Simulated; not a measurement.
PbO$_{2}$: single-point calculation

PbO$_{2}$ (6 atoms in the cell), computed with DFT, r2SCAN, plane waves, PAW, no spin polarisation.

The structure was built on a prototype by a generator. The geometry comes from this level: r2SCAN (a point of a series of strains). It belongs to a series of runs on one base structure; here: uniaxial_z strain -2.0%. Figures and captions count atoms from 1; the log counts them from 0 in places.

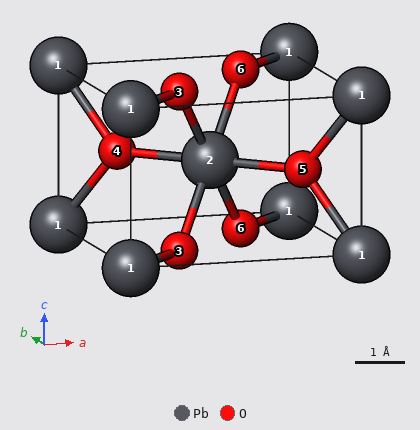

Figure 1. The structure as given in the input (ball-and-stick view of the cell of the calculation, seen slightly off an axis; atoms are numbered from 1 in the order of the input). An atom can appear more than once, as a periodic image. Near neighbours in the periodic cell (some may lie outside the picture): Pb has 6 O at 2.16 Å; O has 3 Pb at 2.16 Å.

**Results in brief**

```csv
quantity,value
outcome,converged
space group (tolerance 0.01 Å),P4₂/mnm (136)
electrons treated,52
free energy,−26111.4000 eV
Fermi energy,7.822 eV
band gap,0.05 eV
pressure,3.72 GPa
largest force (length of the vector),under 0.001 eV/Å
hardware,"2 threads of AMD EPYC (Zen 3), 1656 GiB of memory available, shared host"
wall time,8.3 s (CPU time 16 s)
peak memory,0.73 GiB
```

**Notes**

Spin–orbit coupling is left out, which matters for Pb.

**The input**
```yaml
crystal:
  lattice:
    - [4.9838460811, 0.0, 0.0]
    - [0.0, 4.9838460811, 0.0]
    - [0.0, 0.0, 3.339469857]
  atoms:
    - { symbol: Pb, position: [0.0, 0.0, 0.0] }
    - { symbol: Pb, position: [0.5, 0.5, 0.5] }
    - { symbol: O, position: [0.3065771185, 0.3065771185, 0.0] }
    - { symbol: O, position: [0.1934228815, 0.8065771185, 0.5] }
    - { symbol: O, position: [0.8065771185, 0.1934228815, 0.5] }
    - { symbol: O, position: [0.6934228815, 0.6934228815, 0.0] }
kpoints:
  mp_grid: { grid: [6, 6, 8] }
  band_path:
    path:
      - [0.0, 0.0, 0.0]
      - [0.0, 0.5, 0.0]
      - [0.5, 0.5, 0.0]
      - [0.0, 0.0, 0.5]
      - [0.0, 0.5, 0.5]
      - [0.5, 0.5, 0.5]
      - [0.0, 0.0, 0.083333]
      - [-0.09375, -0.09375, -0.009033]
    npoints: 1
hamiltonian:
  xc: r2scan
scf:
  occupations: { method: fermi_dirac, width: 0.02 }
  n_extra_bands: 5
output:
  forces: true
  stress: true
  eigenvalues: true
  write_density: true
  write_potential: true
  elf: true
  volumetric_format: npy
```

Launched with:
```bash
dft run input.yaml --threads 2 --pin off --max-ram 29491MiB --backend cpu --events-out ev --progress --plain --runs-dir out
```

**Log**
```
scf.n_extra_bands = 5 over 26 filled bands (N_el = 52.0): the run solves 31 bands
Engine: dft, x86_64-unknown-linux-gnu
Pseudopotentials: kind: paw
Pseudopotential: Pb, paw, valence charge 14, recommended cutoff 500 eV (meta_gga), Pb.paw
Pseudopotential: O, paw, valence charge 6, recommended cutoff 500 eV (meta_gga), O.paw
Functional definition: r2SCAN
  parameter k0 = 0.174
  parameter k1 = 0.065
  parameter a1 = 4.9479
  exchange = r2scan_x(k0 = k0, k1 = k1, a1 = a1)
  correlation = r2scan_c
Crystal: 6 atoms, lattice volume = 82.948 Å³
Basis set: ecut = 500 eV, 2097 PW (Γ), exchange–correlation on 160×160×100 points (64 copies of the dense FFT grid, shifted against one another)
Bands: 31, of which v1, the nominal top of the filled ones, is band 26 counted from 1 (25 counted from 0)
Symmetry: 16 space group operations
Space group: P42/mnm (ITA 136), of the structure as read, at distance tolerance 4.4e-5 Å
k-points: 50 of 288
Non-local potential: Pb, projectors of the file, l = 0: 2, l = 1: 2, l = 2: 2, l = 3: 2
Non-local potential: O, projectors of the file, l = 0: 2, l = 1: 2, l = 2: 1
PAW form: soft (Blöchl's): semilocal exchange-correlation on the pseudo side does not see the compensation charge
PAW frozen core: Pb, regenerated for the run's functional (the file was generated under x = pbe(κ = 0.804, μ = 0.2195149727645171), c = pbe(β = 0.06672455060314922))
PAW frozen core: O, regenerated for the run's functional (the file was generated under x = pbe(κ = 0.804, μ = 0.2195149727645171), c = pbe(β = 0.06672455060314922))
PAW one-centre angular grid: Pb, 590 points (default); XC on 160 Gauss nodes
PAW one-centre angular grid: O, 302 points (default); XC on 160 Gauss nodes
Initial density: superposition of atomic densities (neutral atoms: chi_scale 0, normalization atom), corrected by the library's trained network
Initial wavefunctions: pseudopotential atomic-orbital guess
Functional: x = r2scan, c = r2scan; τ floored in thin density (d = 2e-4 eV/Å³)
SCF iter   1: F=—  HF=-26111.321793 eV  |F-HF|=—  |Δ(HF+E_count)|=         —  Δρ=1.06e-2  dr2=4.98e-2  dr2_τ=1.92e-1  ethr=1.77e-3  ⟨swp⟩=7.4  Hψ=7716  notcnv=0
preconditioner: auto → Resta (q_TF=auto, 2.524 Å⁻¹)  ε∞=4.0  [insulator: Δε(μ)=0.107 eV  Ē_g=16.854 eV  σ=0.020 eV  W_gap=0.82  n_scr=22 (ndim 8)  ℏωp=29.4 eV  f_vac=0.054  D(μ)=0.10/eV (n_scr^D=0)  ε∞_Penn≈4.0]
SCF iter   2: F=—  HF=-26111.402570 eV  |F-HF|=—  |Δ(HF+E_count)|=   8.08e-2  Δρ=6.15e-3  dr2=1.78e-2  dr2_τ=6.10e-4  ethr=9.58e-5  ⟨swp⟩=3.2  Hψ=3624  notcnv=0  defer=48
SCF iter   3: F=—  HF=-26111.400035 eV  |F-HF|=—  |Δ(HF+E_count)|=   2.54e-3  Δρ=1.34e-3  dr2=1.09e-3  dr2_τ=1.36e-4  ethr=3.41e-5  ⟨swp⟩=2.7  Hψ=2776  notcnv=0  defer=48
SCF iter   4: F=—  HF=-26111.400052 eV  |F-HF|=—  |Δ(HF+E_count)|=   1.66e-5  Δρ=5.22e-4  dr2=1.99e-4  dr2_τ=4.21e-5  ethr=2.10e-6  ⟨swp⟩=2.4  Hψ=3059  notcnv=0  defer=48
SCF iter   5: F=—  HF=-26111.400048 eV  |F-HF|=—  |Δ(HF+E_count)|=   3.67e-6  Δρ=2.19e-4  dr2=5.14e-5  dr2_τ=7.72e-7  ethr=3.82e-7  ⟨swp⟩=2.2  Hψ=2261  notcnv=0  defer=48
SCF iter   6: F=—  HF=-26111.400042 eV  |F-HF|=—  |Δ(HF+E_count)|=   5.86e-6  Δρ=1.07e-4  dr2=1.02e-5  dr2_τ=2.45e-7  ethr=9.88e-8  ⟨swp⟩=2.9  Hψ=2615  notcnv=0  defer=48
SCF iter   7: F=-26111.400040 eV  HF=-26111.400040 eV  |F-HF|=1.77e-8  |Δ(HF+E_count)|=   2.04e-6  Δρ=7.89e-6  dr2=7.58e-8  dr2_τ=5.05e-9  ethr=1.92e-10  ⟨swp⟩=16.7  Hψ=15282  notcnv=0
SCF 1 converged in 7 iterations: F = -26111.400040 eV  dr2 = 7.58e-8
  greatest PAW one-centre occupation: 0.987 electrons in one spin orbital (limit 2), on the Pb atom at site 1 (counted from 0), in its partial waves of l = 2
```

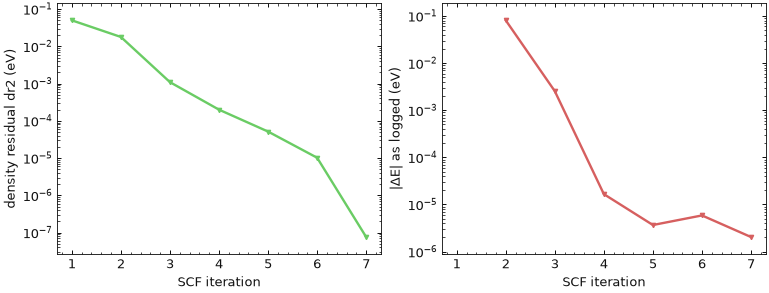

Figure 2. Convergence of the self-consistent field: density residual dr2 and size of the energy change against the SCF iteration. The residual falls at every step.

```
NSCF: frozen V_eff on 8 k-points
SCF converged after 7 iterations
Free energy (F): -26111.400040 eV
Harris-Foulkes:  -26111.400040 eV  (|F-HF|=1.77e-8)
Internal energy: -26111.399871 eV  (E = F + TS)
E sigma→0 (E₀):  -26111.399956 eV
Entropy (-TS):   -0.000169 eV (-0.028 meV/atom)
Fermi energy:    7.822412 eV
--- Per-component energies (eV) ---
  E_band       = -108.003388
  E_kinetic    = 1287.157184
  E_local      = -3410.508321  (includes V_loc(G=0)·N_el)
  E_nonlocal   = 906.090049
  E_hartree    = 1320.268370
  E_xc         = -697.467012
  E_vxc        = -695.859455  (∫ρ·V_xc dr)
  E_paw        = -21538.104767  (= ΣΔE_a)
  E_vpaw       = -882.148738  (= ΣTr[D̂ρ^β])
  E_aug_tail   = 0.004068  (compensation charges beyond the density's cutoff)
  E_vtau       = 46.717781  (kinetic-family band-sum trace: ∫τ·v_τ [+ j·A + Jᵃ·Aᵃ] dr)
  E_ewald      = -3980.642684
  E_core_change = 1.803241  (= ΣΔE_core)
  E_smearing   = -0.000169  (= −TS)
  E_closure    = -0.000000  (closes the sum)
  Σ components = -26111.400040   (vs F -26111.400040, Δ=0.00e0)
--- Forces (eV/Å), atoms counted from 1 ---
  atom   1  Pb     0.00000000    -0.00000000     0.00000000
  atom   2  Pb     0.00000000     0.00000000     0.00000000
  atom   3  O     -0.00007414    -0.00007414     0.00000000
  atom   4  O      0.00007414    -0.00007414     0.00000000
  atom   5  O     -0.00007414     0.00007414     0.00000000
  atom   6  O      0.00007414     0.00007414     0.00000000
  max |Σ_I F_I| component: 0.00e0 eV/Å
--- Stress (GPa, compression-positive) ---
        2.642157       0.000000       0.000000
        0.000000       2.642157       0.000000
        0.000000       0.000000       5.886369
  P = ⅓ Tr σ = 3.7236 GPa (37.236 kbar)
--- Band table (eV; the first three rows and the last of 50) ---
  k-point 0: bands = ["-11.4966", "-11.3170", "-9.7625", "-9.7625", "-8.1812", "-7.9346", "-7.9069", "-7.9069", "-7.7012", "-7.5973", "-7.5394", "-7.5150", "-7.5150", "-5.4931", "-0.2963", "4.4043", "4.4043", "4.5095", "5.6100", "6.0853", "6.2873", "7.1574", "7.1574", "7.3355", "7.3355", "7.5689", "7.8570", "12.9614", "14.5845", "14.5845", "18.1404"]
  k-point 1: bands = ["-11.3743", "-11.2272", "-10.0313", "-10.0313", "-8.1425", "-7.8856", "-7.6894", "-7.6310", "-7.6310", "-7.5925", "-7.5400", "-7.4524", "-7.4524", "-5.6188", "-0.3613", "4.4739", "4.5365", "4.5365", "4.6261", "5.6765", "6.5287", "6.7287", "6.7287", "7.2915", "7.2915", "7.7509", "8.6054", "13.0845", "15.1790", "15.1790", "17.3920"]
  k-point 2: bands = ["-11.0614", "-10.9959", "-10.4808", "-10.4808", "-8.0222", "-7.7627", "-7.6583", "-7.6303", "-7.6303", "-7.5727", "-7.5441", "-6.8193", "-6.8193", "-6.0047", "-0.4255", "2.9785", "4.4502", "4.8202", "4.8202", "5.8525", "5.8525", "5.8733", "6.0944", "7.2234", "7.2234", "7.4580", "10.1440", "13.1928", "16.5003", "16.5003", "16.7454"]
  k-point 49: bands = ["-10.9619", "-10.9619", "-10.5615", "-10.5615", "-7.7136", "-7.7136", "-7.5699", "-7.5699", "-7.5186", "-7.5186", "-7.2169", "-7.2169", "-6.0078", "-6.0078", "-0.0730", "-0.0730", "3.7716", "3.7716", "5.9038", "5.9038", "5.9900", "5.9900", "7.0911", "7.0911", "7.1890", "7.1890", "11.3208", "11.3208", "16.9916", "16.9916", "18.6389"]
```

**File bands.tsv**
```
# k_distance	band_0	band_1	band_2	band_3	band_4	band_5	band_6	band_7	band_8	band_9	band_10	band_11	band_12	band_13	band_14	band_15	band_16	band_17	band_18	band_19	band_20	band_21	band_22	band_23	band_24	band_25	band_26	band_27	band_28	band_29	band_30
# fermi_ev = 7.822412
# lock_threshold_ev = 1e-6
# [0, 0, 0] at k_distance = 0.000000
# [0, 0.5, 0] at k_distance = 0.630355
# [0.5, 0.5, 0] at k_distance = 1.260710
# [0, 0, 0.5] at k_distance = 2.556742
# [0, 0.5, 0.5] at k_distance = 3.187097
# [0.5, 0.5, 0.5] at k_distance = 3.817452
# [0, 0, 0.083333] at k_distance = 5.004583
# [-0.09375, -0.09375, -0.009033] at k_distance = 5.245706
# levels_relative_to = fermi_ev
# free_energy_ev = -26111.400040
# largest_residual_norms_ev = 5.990e-4 6.160e-4 7.363e-4 8.676e-4 2.224e-4 3.393e-4 3.958e-4 3.959e-4 2.910e-4 3.173e-4 3.900e-4 4.439e-4 4.804e-4 6.399e-4 1.347e-3 1.657e-3 9.713e-4 1.611e-3 1.664e-3 1.444e-3 1.085e-3 1.629e-3 1.909e-3 1.676e-3 1.781e-3 1.931e-3 1.357e-3 8.645e-4 1.740e-3 4.273e-3 3.795e-3
0.000000	-19.319009	-19.139445	-17.584868	-17.584868	-16.003597	-15.756986	-15.729279	-15.729279	-15.523624	-15.419710	-15.361809	-15.337368	-15.337368	-13.315539	-8.118729	-3.418162	-3.418162	-3.312898	-2.212413	-1.737145	-1.535081	-0.665049	-0.665049	-0.486927	-0.486927	-0.253492	0.034591	5.138944	6.762122	6.762122	10.317963
0.630355	-18.910795	-18.910795	-18.231916	-18.231916	-15.712662	-15.712662	-15.602555	-15.602555	-15.434571	-15.434571	-15.357965	-15.357965	-14.373745	-14.373745	-6.511986	-6.511986	-2.542108	-2.542108	-2.425473	-2.425473	-1.373144	-1.373144	-0.533158	-0.533158	-0.420030	-0.420029	3.048394	3.048394	7.382841	7.382841	10.778795
1.260710	-19.178192	-19.178192	-17.656042	-17.656042	-15.771593	-15.771593	-15.733945	-15.733945	-15.427668	-15.427668	-15.335246	-15.335246	-14.723227	-14.723227	-5.507672	-5.507672	-3.299385	-3.299385	-2.542096	-2.542096	-1.629372	-1.629372	-0.584480	-0.584480	-0.540511	-0.540511	3.557422	3.557422	7.629922	7.629922	11.128511
2.556742	-18.748523	-18.748523	-18.421412	-18.421412	-15.530052	-15.530052	-15.404330	-15.404330	-15.381851	-15.381851	-15.089901	-15.089901	-13.809432	-13.809432	-7.390242	-7.390242	-3.481701	-3.481701	-2.899862	-2.899862	-1.960211	-1.960211	-1.225355	-1.225355	-0.864191	-0.864191	4.489237	4.489237	9.746451	9.746451	10.866613
3.187097	-19.047337	-19.047337	-17.878034	-17.878034	-15.766424	-15.766424	-15.537079	-15.537079	-15.391537	-15.391537	-15.305391	-15.305391	-13.408999	-13.408999	-7.042668	-7.042668	-4.745279	-4.745279	-3.527008	-3.527008	-1.120954	-1.120954	-0.883716	-0.883716	-0.137805	-0.137805	4.792948	4.792948	8.187920	8.187920	11.148385
3.817452	-18.784341	-18.784341	-18.383954	-18.383954	-15.536058	-15.536058	-15.392352	-15.392352	-15.340992	-15.340992	-15.039295	-15.039295	-13.830228	-13.830228	-7.895454	-7.895454	-4.050809	-4.050809	-1.918642	-1.918642	-1.832424	-1.832424	-0.731307	-0.731307	-0.633415	-0.633415	3.498411	3.498411	9.169229	9.169229	10.816496
5.004583	-19.263569	-19.098697	-17.718349	-17.718349	-15.986396	-15.734705	-15.570205	-15.570205	-15.518288	-15.417767	-15.362028	-15.331567	-15.331567	-13.370994	-8.150666	-3.357699	-3.357699	-3.330914	-2.638218	-2.182804	-1.254196	-0.858601	-0.858601	-0.516339	-0.516339	-0.013086	0.286368	5.200549	7.039676	7.039676	9.882918
5.245706	-19.279477	-19.105365	-17.776922	-17.592817	-15.882307	-15.728917	-15.727544	-15.712816	-15.515281	-15.393165	-15.367418	-15.343689	-15.337206	-13.395453	-8.009244	-3.815237	-3.408336	-3.249643	-2.158139	-1.826490	-1.511603	-0.737533	-0.663651	-0.502405	-0.492274	-0.033677	0.223746	4.973815	6.842052	6.870195	10.378037
```

**File rho_z.tsv**
```
# z_ang	rho[e/angstrom^3]
# format = dft-planar-average/11
# lattice	4.983846081	0.000000000	0.000000000
# lattice	0.000000000	4.983846081	0.000000000
# lattice	0.000000000	0.000000000	3.339469857
# sites	6
# site	82	0.000000000	0.000000000	0.000000000
# site	82	2.491923041	2.491923041	1.669734929
# site	8	1.527933171	1.527933171	0.000000000
# site	8	0.963989870	4.019856211	1.669734929
# site	8	4.019856211	0.963989870	1.669734929
# site	8	3.455912911	3.455912911	0.000000000
0.000000	1.021756e0
0.133579	9.632475e-1
0.267158	8.111427e-1
0.400736	6.213732e-1
0.534315	4.522715e-1
0.667894	3.395933e-1
0.801473	2.914683e-1
0.935052	3.074959e-1
1.068630	3.879063e-1
1.202209	5.312578e-1
1.335788	7.170350e-1
1.469367	8.958179e-1
1.602946	1.006732e0
1.736524	1.006732e0
1.870103	8.958179e-1
2.003682	7.170350e-1
2.137261	5.312578e-1
2.270840	3.879063e-1
2.404418	3.074959e-1
2.537997	2.914683e-1
2.671576	3.395933e-1
2.805155	4.522715e-1
2.938733	6.213732e-1
3.072312	8.111427e-1
3.205891	9.632475e-1
```

**File v_z.tsv**
```
# z_ang	v_es[eV]	v_tot[eV]
# format = dft-planar-average/11
# xc	r2scan
# density_cutoff_ev	2000
# datasets	Pb=:simpson_from_first_knot:soft:shift=0	O=:simpson_from_first_knot:soft:shift=0
# lattice	4.983846081	0.000000000	0.000000000
# lattice	0.000000000	4.983846081	0.000000000
# lattice	0.000000000	0.000000000	3.339469857
# sites	6
# site	82	0.000000000	0.000000000	0.000000000
# site	82	2.491923041	2.491923041	1.669734929
# site	8	1.527933171	1.527933171	0.000000000
# site	8	0.963989870	4.019856211	1.669734929
# site	8	4.019856211	0.963989870	1.669734929
# site	8	3.455912911	3.455912911	0.000000000
0.000000	2.319388e0	-1.022041e1
0.133579	2.601547e0	-9.842869e0
0.267158	3.392143e0	-8.715872e0
0.400736	4.583498e0	-6.866935e0
0.534315	6.077110e0	-4.590617e0
0.667894	7.472234e0	-2.583759e0
0.801473	8.005524e0	-1.751768e0
0.935052	7.851579e0	-2.008893e0
1.068630	6.848009e0	-3.481495e0
1.202209	5.297192e0	-5.755262e0
1.335788	3.946959e0	-7.868556e0
1.469367	2.938218e0	-9.375809e0
1.602946	2.391568e0	-1.012491e1
1.736524	2.391568e0	-1.012491e1
1.870103	2.938218e0	-9.375809e0
2.003682	3.946959e0	-7.868556e0
2.137261	5.297192e0	-5.755262e0
2.270840	6.848009e0	-3.481495e0
2.404418	7.851579e0	-2.008893e0
2.537997	8.005524e0	-1.751768e0
2.671576	7.472234e0	-2.583759e0
2.805155	6.077110e0	-4.590617e0
2.938733	4.583498e0	-6.866935e0
3.072312	3.392143e0	-8.715872e0
3.205891	2.601547e0	-9.842869e0
```

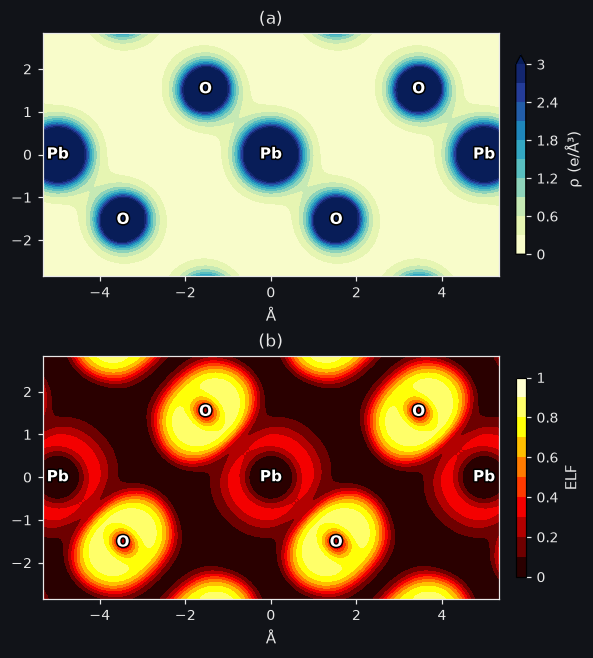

Figure 3. (a) valence charge density (pseudo); (b) electron localisation function on the (001) plane of the conventional cell. Atoms in the plane: Pb and O. Pb–O (2.16 Å): ρ at the midpoint is about 0.62 e/Å³; the ELF peaks at about 0.80 in the valence shell of O, 0.6 Å from its nucleus, and drops to about 0.20 between the two atoms. Away from the nuclei the density in this plane falls to 0.02 e/Å³ at its lowest. Core electrons are frozen (PAW), so the fields are smoothed inside the atomic spheres.

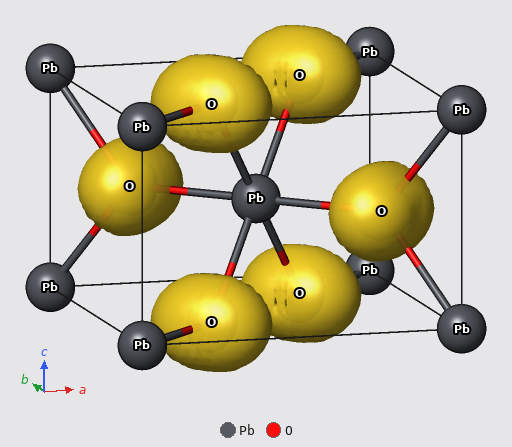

Figure 4. Isosurface of the ELF at 0.75 (yellow), seen slightly off an axis. Core shells and regions of very low density are left out. Sticks mark near contacts. The outline is the cell set on symmetry axes. Profiles from the grid: Pb–O (2.16 Å): the ELF peaks at about 0.80 in the valence shell of O, 0.6 Å from its nucleus, and drops to about 0.20 between the two atoms.
